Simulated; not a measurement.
The electronic bands computed for K chain started as a strip of triangles.

Computed with an electronic-structure code: DFT LDA, plane waves, PAW; channels and complex bands of a perfect chain. Settings: cutoff 420 eV, 1×1×20 k-mesh, smearing width 0.05 eV.

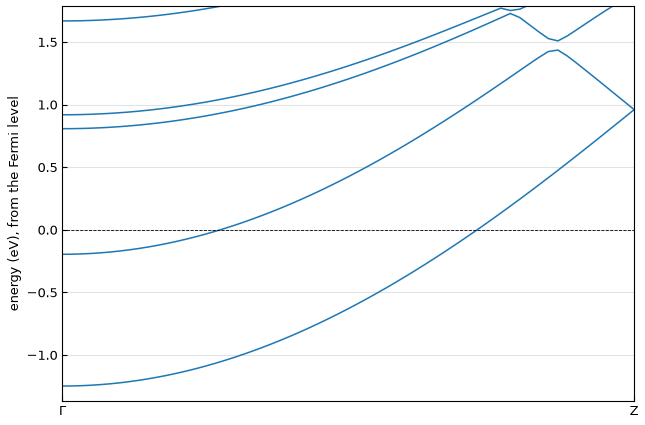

Electronic bands along the path.

Describe the result.

Of the bands kept, 2 cross the Fermi level on this path. An even count of 18 valence electrons could fill 9 bands, but bands overlap in energy here, so the system is a metal.

The electronic bands at the labelled points (eV, zero at the Fermi level):

| point | band 9 | band 10 | band 11 | band 12 | band 13 |
| --- | --- | --- | --- | --- | --- |
| Γ | -1.25 | -0.19 | 0.81 | 0.92 | 1.67 |
| Z | 0.96 | 0.96 | 1.88 | 1.88 | 2.16 |

The run (SCF, transmission, bands and DOS, LDA, K, 2 atoms, k-mesh 1×1×20, cutoff 420 eV) took 60 s on 8 threads of Arm Neoverse V2, shared host.

[Hosts, paths, dates, database ids (printed as entryN), source tags and the programs' standing remarks are cut or masked in the printed files.]
